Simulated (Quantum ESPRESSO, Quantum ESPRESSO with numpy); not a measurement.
# Band extrema and thermoelectric coefficients of GaP, part 7 of 7

Wanted: the gap, valleys, effective masses and constant-relaxation-time transport of GaP.

Quantum ESPRESSO 7.5; DFT PBEsol, scalar-relativistic, plane waves, GBRV ultrasoft pseudopotentials.

So far. Step 6 (Bands along a path): On this path the gap is indirect, 1.45 eV, with the valence top at Γ and the conduction bottom between Γ and X. The least direct gap is 1.83 eV. Step 9 (Curvature at the band edges): The refined gap is 1.447 eV, 47 meV under the value on the ground-state mesh, which misses an extremum. The valence top is threefold here, which spin–orbit coupling would split.

### 10. Boltzmann transport at constant relaxation time

The bands are interpolated by star functions and summed on a fine mesh. With rigid bands and one relaxation time τ, the Seebeck coefficient is free of τ and the conductivities scale with it.

This step: DFT PBEsol, scalar-relativistic, plane waves, GBRV ultrasoft pseudopotentials (Quantum ESPRESSO with numpy post-processing).

This step gave:

```yaml
hole_density_of_states_mass_at_300_k: 1.21 m_e, all valleys
electron_density_of_states_mass_at_300_k: 1.29 m_e, all valleys; rough where light
gap_used: 1.447 eV
```

Rigid bands, constant relaxation time; rows that the mesh does not resolve are left out; x, y and z agree. Transport, by row, the first 40 of 48 rows:

```
T (K)  doping (cm^-3, + holes)  mu - E_VBM (eV)  S x (uV/K)  sigma/tau x (1/(Ω m s))  kappa_e/tau x (W/(m K s))  S² sigma/tau x (W/(m K² s))  R_H, B along z (cm³/C)  Lorenz number (1e-8 V²/K²)  conductivity mass (m_e)  minority/majority carriers  mean S with tau ~ 1/DOS (uV/K)
  300                 -1.00e21            1.686         -59                  6.89e19                    5.06e14                      2.40e11                -0.00415                        2.45                    0.409                    1.60e-30                           -29.7
  300                 -3.00e20            1.561       -85.2                  2.14e19                    1.51e14                      1.55e11                 -0.0156                        2.35                    0.394                    6.80e-28                           -45.4
  300                 -1.00e20            1.494      -146.9                  7.79e18                    4.66e13                      1.68e11                 -0.0505                        1.99                    0.362                    2.70e-26                          -109.3
  300                 -3.00e19            1.448      -238.5                  2.44e18                    1.33e13                      1.39e11                  -0.172                        1.82                    0.347                    5.30e-25                          -197.7
  300                 -1.00e19            1.415      -329.6                  8.22e17                    4.36e12                      8.93e10                  -0.517                        1.77                    0.343                    5.60e-24                            -287
  300                 -3.00e18            1.383      -432.1                  2.48e17                    1.30e12                      4.62e10                   -1.73                        1.75                    0.341                    6.60e-23                          -388.8
  300                 -1.00e18            1.354      -526.4                  8.27e16                    4.33e11                      2.29e10                   -5.18                        1.75                    0.341                    6.00e-22                          -482.9
  300                 -1.00e17            1.294      -724.7                  8.27e15                    4.32e10                       4.34e9                   -51.8                        1.74                    0.341                    6.10e-20                          -681.1
  300                  1.00e17           0.1503       748.3                  6.75e15                    4.06e10                       3.78e9                    67.6                           2                    0.417                    6.10e-20                           670.6
  300                  1.00e18           0.0905       550.2                  6.76e16                    4.06e11                      2.05e10                    6.75                           2                    0.417                    6.00e-22                           472.7
  300                  3.00e18           0.0616         456                  2.03e17                    1.22e12                      4.23e10                    2.24                        1.99                    0.416                    6.60e-23                           379.2
  300                  1.00e19           0.0288       354.1                  6.82e17                    4.05e12                      8.56e10                   0.666                        1.98                    0.413                    5.50e-24                           279.5
  300                  3.00e19           -0.004       263.9                  2.08e18                    1.21e13                      1.45e11                   0.216                        1.93                    0.406                    5.20e-25                           196.6
  300                  1.00e20          -0.0485         170                  7.16e18                    4.01e13                      2.07e11                  0.0605                        1.87                    0.393                    2.80e-26                           128.1
  300                  3.00e20          -0.1113        89.6                  2.17e19                    1.31e14                      1.74e11                  0.0186                        2.02                    0.389                    8.20e-28                            70.3
  300                  1.00e21          -0.2517        39.5                  6.48e19                    4.63e14                      1.01e11                  0.0051                        2.38                    0.435                    1.10e-30                            19.7
  600                 -1.00e21            1.672      -109.1                  7.03e19                    1.00e15                      8.36e11                -0.00422                        2.38                    0.401                    9.90e-16                           -59.3
  600                 -3.00e20            1.537      -166.2                  2.13e19                    3.04e14                      5.88e11                  -0.015                        2.38                    0.397                    4.50e-14                          -103.6
  600                 -1.00e20            1.454      -241.2                  7.33e18                    9.83e13                      4.26e11                 -0.0473                        2.24                    0.384                    6.70e-13                            -180
  600                 -3.00e19            1.382      -337.7                  2.24e18                    2.89e13                      2.55e11                  -0.161                        2.15                    0.378                    9.00e-12                          -277.3
  600                 -1.00e19            1.322      -430.3                  7.50e17                    9.58e12                      1.39e11                  -0.484                        2.13                    0.376                    8.60e-11                          -370.1
  600                 -3.00e18            1.259      -533.3                  2.25e17                    2.87e12                      6.41e10                   -1.62                        2.12                    0.375                    9.70e-10                          -473.2
  600                 -1.00e18            1.202      -627.8                  7.52e16                    9.55e11                      2.96e10                   -4.85                        2.12                    0.375                     8.80e-9                          -567.6
  600                 -1.00e17            1.083      -826.1                  7.52e15                    9.55e10                       5.13e9                   -48.5                        2.12                    0.375                     8.80e-7                            -766
  600                  1.00e17            0.362       830.8                  6.98e15                    7.14e10                       4.82e9                    58.7                         1.7                    0.403                     8.80e-7                           779.2
  600                  1.00e18           0.2428       632.4                  6.99e16                    7.14e11                      2.79e10                    5.87                         1.7                    0.403                     8.80e-9                             581
  600                  3.00e18           0.1857       537.8                  2.10e17                    2.14e12                      6.06e10                    1.95                         1.7                    0.403                    9.70e-10                           486.6
  600                  1.00e19           0.1225       434.3                  6.99e17                    7.16e12                      1.32e11                   0.585                        1.71                    0.403                    8.60e-11                             384
  600                  3.00e19           0.0629       340.4                  2.10e18                    2.16e13                      2.43e11                   0.193                        1.72                    0.403                    9.00e-12                           292.4
  600                  1.00e20          -0.0091       239.1                  7.01e18                    7.37e13                      4.01e11                  0.0568                        1.75                    0.402                    6.70e-13                           197.4
  600                  3.00e20          -0.0927       151.5                  2.08e19                    2.36e14                      4.77e11                  0.0182                        1.89                    0.407                    4.40e-14                           117.2
  600                  1.00e21          -0.2425        78.9                  6.40e19                    8.54e14                      3.98e11                 0.00507                        2.22                     0.44                    7.40e-16                            46.9
  900                 -1.00e21             1.65      -150.3                  7.13e19                    1.46e15                      1.61e12                -0.00425                        2.27                    0.395                    1.20e-10                           -90.6
  900                 -3.00e20            1.498      -226.3                  2.14e19                    4.47e14                      1.09e12                 -0.0147                        2.32                    0.395                     2.90e-9                          -153.6
  900                 -1.00e20            1.393      -309.4                  7.20e18                    1.49e14                      6.90e11                 -0.0451                         2.3                    0.391                     3.40e-8                          -235.1
  900                 -3.00e19            1.293      -408.7                  2.17e18                    4.47e13                      3.63e11                  -0.152                        2.28                    0.389                     4.10e-7                          -334.3
  900                 -1.00e19            1.206      -502.1                  7.26e17                    1.49e13                      1.83e11                  -0.457                        2.28                    0.388                     3.80e-6                          -427.6
  900                 -3.00e18            1.111      -605.3                  2.18e17                    4.49e12                      7.99e10                   -1.53                        2.29                    0.388                     4.30e-5                          -530.8
  900                 -1.00e18            1.026      -699.1                  7.27e16                    1.59e12                      3.55e10                   -4.57                        2.42                    0.388                     3.80e-4                          -624.6
  900                 -1.00e17           0.8502      -828.5                  7.79e15                    1.09e12                       5.35e9                   -39.8                        15.5                        -                       0.036                          -753.3
```

Mean of the diagonal. Seebeck coefficient against p-type doping:

```
p-type doping (cm^-3)  300 K (μV/K)  600 K (μV/K)  900 K (μV/K)
               1.0e17           748           831           800
               1.0e18           550           632           679
               3.0e18           456           538           586
               1.0e19           354           434           482
               3.0e19           264           340           388
               1.0e20           170           239           286
               3.0e20          89.6           152           196
               1.0e21          39.5          78.9           114
```

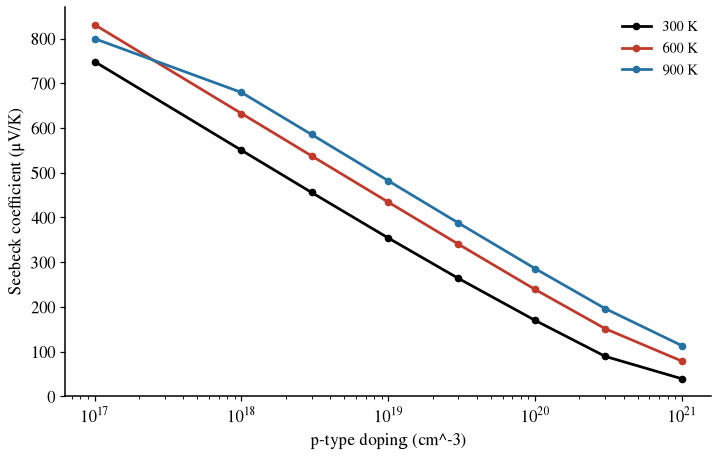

Seebeck coefficient, plotted against p-type doping.

Table of density of states by energy, zero at the valence-band maximum; read off at these points:

```
energy (eV)  density of states (states/eV/cell)
     -1.500                                1.35
     -1.300                                1.37
     -1.250                                1.24
     -1.000                               0.856
     -0.750                               0.554
     -0.500                               0.379
     -0.250                               0.252
      0.000                               0.014
      0.250                                   0
      0.500                                   0
      0.750                                   0
      1.000                                   0
      1.250                                   0
      1.500                               0.099
      1.750                               0.383
      2.000                               0.613
      2.250                               0.913
      2.500                                1.28
      2.750                                1.82
```

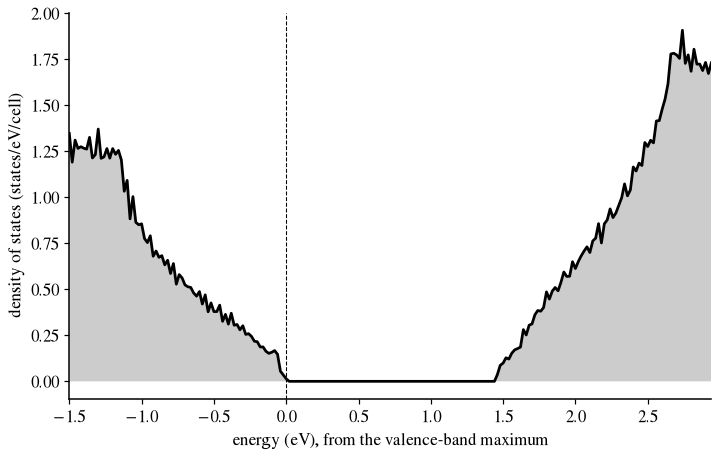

Density of states, plotted against energy.

Settings: bands on 18×18×18 points, 1247 star functions (5 a point), sums on 108×108×108; no shift of the gap.

The thermal density-of-states mass of electrons, 1.3 mₑ, agrees with 1.3 mₑ from the curvature and the valley count.

### 11. Outcome

```yaml
gap: 1.447 eV, indirect
valence_band_maximum: Γ
conduction_band_minimum: Γ–X at 0.86
electron_masses_m: 0.224, 0.224, 1.11
electron_valleys: 6
hole_masses_along_100_from_the_top_branch_down_m: 0.368, 0.368, 0.109
hole_masses_along_111_from_the_top_branch_down_m: 0.87, 0.87, 0.0814
seebeck_coefficient_at_300_k_n_type_1e19_cm_minus3_x_y_z: -330, -330, -330 µV/K
seebeck_coefficient_at_300_k_p_type_1e19_cm_minus3_x_y_z: 354, 354, 354 µV/K
```

In words: GaP has an indirect gap of 1.45 eV at this level, from Γ to Γ–X at 0.86, with conductivity masses of 0.30 mₑ (from the curvature) for electrons and 0.42 mₑ (thermal average) for holes. The conduction valley is strongly anisotropic: its heaviest mass is 5.0 times its lightest. A second conduction valley lies only 0.170 eV higher and fills at high doping or temperature. The valence top is 3-fold degenerate, so holes have several branches whose masses depend on direction. Spin–orbit coupling, left out here, would split a branch off, which lowers the hole density of states and the p-type Seebeck coefficient. At 1e20 cm⁻³ and 300 K the power factor over τ is larger for holes, by a factor of 1.2; equal relaxation times are assumed, which favours heavy bands. Between 1e17 and 1e18 cm⁻³ the Seebeck coefficient of holes falls by 198 µV/K, the (k/e) ln 10 = 198 µV/K a decade of a non-degenerate gas. Semilocal functionals usually give gaps that are too small, and light masses that are too light along with them. Spin–orbit coupling is left out, which can shift and split bands of the heavier elements.

Wall times in the study that this comes from, which may hold more runs than are used here (Quantum ESPRESSO's pw.x, PBEsol, GaP, 2 atoms, cutoff 45 Ry), all on 4 MPI ranks of Intel Xeon Platinum 8559C (Emerald Rapids), shared host:

| run | k-mesh | dense mesh | runs | wall time |
| --- | --- | --- | --- | --- |
| SCF | 6×6×6 | – | 1 | 3.4 s |
| cell relaxation | 8×8×8 | – | 1 | 14 s |
| SCF | 8×8×8 | – | 1 | 5.2 s |
| states at fixed density | 18×18×18 | 18×18×18 | 1 | 13 s |
| bands at fixed density | – | – | 4 | 2.7 to 13 s each |

Each time is that of one step. Some steps read the files of earlier runs, which need not all be listed here.

[Launcher and loader lines and one remark on files are left out of these logs.]

[Logs are printed without paths, hosts, clocks, repeated set-up lines and the standing remarks that a program may print on its own settings, such as how far it seeks lower states.]

[Hosts, paths, dates, database ids (printed as entryN), source tags and the programs' standing remarks are cut or masked in the printed files.]
